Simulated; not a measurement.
```xyz
9

C     0.6924    0.6745    1.2307
C     0.6442    0.3977   -0.0699
Si   -0.6730   -0.6936   -0.7404
F    -0.0392   -1.9761   -1.4397
Cl   -1.7535    0.2785   -2.1766
H    -0.0309    0.2631    1.9300
H     1.4513    1.3233    1.6580
H     1.3859    0.8343   -0.7349
H    -1.5886   -1.1480    0.3257
```

Geometry: PBE0-D4/def2-TZVP.

Computed with RKS PBE0-D4/def2-TZVPP.

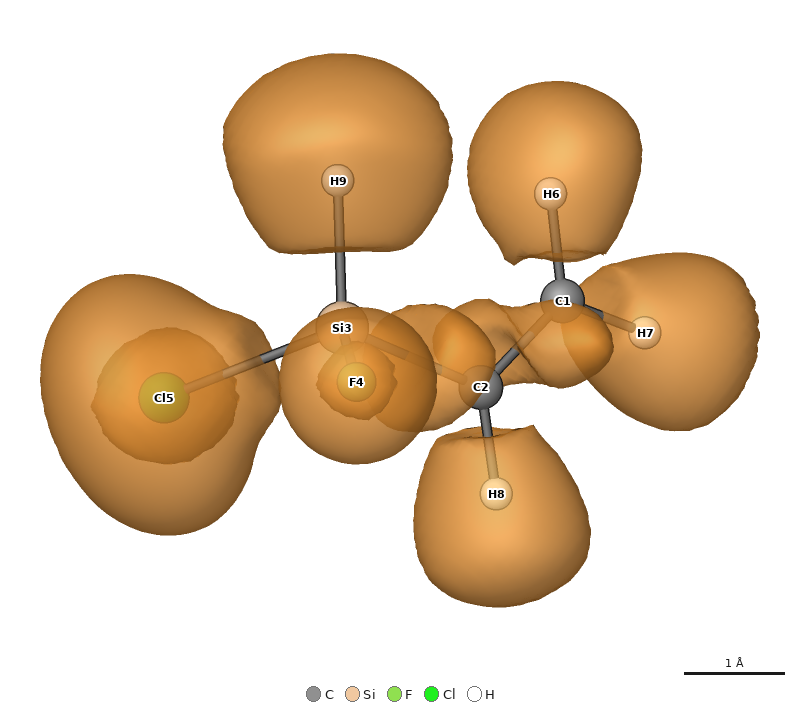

C2H4ClFSi. Isosurface of the electron localisation function at 0.75 (orange), seen at an oblique angle. Only the valence region is drawn (cores and ρ < 0.01 e/Å³ removed).

### What do the ELF domains correspond to?

The surface consists of one region between bonded C–C atoms (shared pairs), one region between bonded C–Si atoms (shared pairs), four regions around hydrogen nuclei, one region on Cl in which the atom's valence shell and bonds are merged and one region wrapped around F (its lone pairs, merged into a ring or cap).

Values along some short contacts:
C–C (1.33 Å): the ELF peaks at about 0.90 between the atoms: a short, multiple covalent bond. Si–F (1.59 Å): the ELF peaks at about 0.85 in the valence shell of F, 0.6 Å from its nucleus, and is about 0.55 at the midpoint.

The PBE0-D4/def2-TZVPP single point behind this (9 atoms in its input) took 2.2 s of wall time on 4 threads of AMD EPYC 7B13. Command: `dft run in.yaml --threads 4 --pin off --events-out ev --progress --plain --max-ram 10444MiB`. The host was shared, so the time is rough. The program was a development build.
